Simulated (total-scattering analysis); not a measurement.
# Heating bcc Ta: what happens to the pair distribution function

432 atoms of bcc Ta were heated step by step at zero pressure. The method: classical molecular dynamics, EAM Cu-Ta potential (Zhou, Johnson and Wadley, Phys. Rev. B 69, 144113 (2004)). On the left stands the X-ray G(r) at four temperatures, each an average over 5.2 ps, on the right the mean square displacement along one direction. The run at 3030 K is left out, neither a sound crystal nor a full liquid.

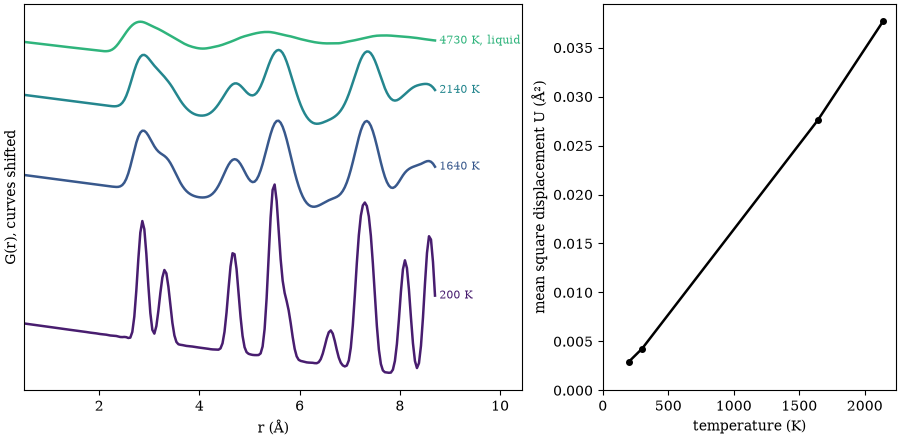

The peaks of G(r) are the distances between atoms; small ripples between them can come from the limited range of Q. Heating makes them wider and lower, since every atom swings further: U of Ta grows from 0.0029 Å² at 200 K to 0.038 Å² at 2140 K. Over that range T rises 10.7-fold and U 12.8-fold, more than in proportion, since the vibrations aren't quite harmonic. The motion is classical, so U goes to zero with the temperature; real atoms keep their zero-point motion. The crystal still holds at 2140 K, and the run at 4730 K is liquid. The melting point can't be read off from that: a small perfect crystal without a surface overheats, so it may even lie below 2140 K.

Unless a measurement is named, the values are calculated.

Run time: 12 s on 1 thread of AMD EPYC 9B45 (Zen 5), shared host (LAMMPS, dynamics of 29009 steps in all, Ta, 432 atoms).
